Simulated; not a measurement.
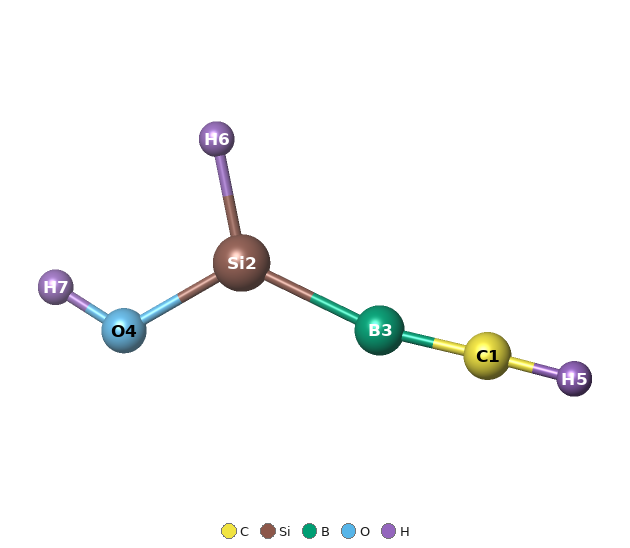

Atoms carry their numbers in the input. The computed structure is the end point of a PBE0-D4/def2-TZVP optimisation. No frequency run is at hand to confirm it as a minimum.

Give these bond angles: B3–C1–H5, B3–Si2–O4, B3–Si2–H6, O4–Si2–H6, C1–B3–Si2, Si2–O4–H7.

```tsv
angle	degrees
B3–C1–H5	178.6
B3–Si2–O4	124.9
B3–Si2–H6	126.8
O4–Si2–H6	108.3
C1–B3–Si2	167.4
Si2–O4–H7	118.5
```

Timing: the PBE0-D4/def2-TZVP run behind this (7 atoms in its input) took 8.5 s (wall time) on 2 threads of AMD EPYC 9R45. The host was shared with other jobs. The program was a development build.
